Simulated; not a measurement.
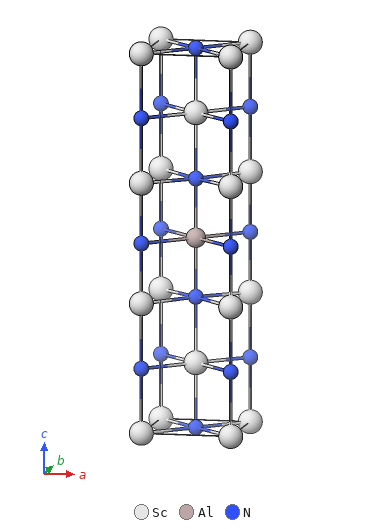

Drawn in the ball-and-stick manner and seen slightly off an axis. The parallelepiped is the conventional unit cell.

Sc₅AlN₆, space group P4/mmm (No. 123), a = 3.160 Å, b = 3.160 Å, c = 13.294 Å, α = 90.00°, β = 90.00°, γ = 90.00°. The structure was taken from a structure type filled with these elements by a generator (whether the compound takes this form wasn't checked). Earlier steps of the study, as a rule a relaxation of our own, may have changed the cell and positions, so they can lie some per cent off the listed ones. It went into a calculation with the program.

This one geometry was computed with an electronic-structure code (DFT, plane waves, PAW) at three levels of theory: PBE, r2SCAN and PBEsol.

Which level gives the highest pressure at this volume, and what does that say about its equilibrium volume?

Highest: PBE (0.0 GPa), which points to the largest equilibrium volume. Lowest, with the smallest volume: PBEsol (-5.9 GPa). Levels within 0.5 GPa of each other can't be told apart.

How does the band gap change with the level of theory?

PBEsol: a metal; PBE: a gap of 0.06 eV, direct; r2SCAN: a gap of 0.42 eV, direct.

Collect the results in a table.

| level | cutoff (eV) | k-mesh of the run's cell | gap (eV) | pressure (GPa) |
| --- | --- | --- | --- | --- |
| PBE | 420 | 12×12×4 | 0.06 | 0.0 |
| r2SCAN | 500 | 12×12×4 | 0.42 | -2.4 |
| PBEsol | 420 | 12×12×4 | metal | -5.9 |

Gaps are taken on the k-mesh, the band path or extra points of each run.

Wall times with 12 atoms in the input: PBE single point, 33 s; PBEsol single point, 37 s; r2SCAN single point, 66 s. They ran on 4 threads of Arm Neoverse V2. Launch command: `dft run input.yaml --threads 4 --pin off --max-ram 8192MiB --backend cpu --events-out ev --progress --plain --runs-dir out`. Each time covers all that its run computed. The hosts were shared with other jobs. The program was a development build.
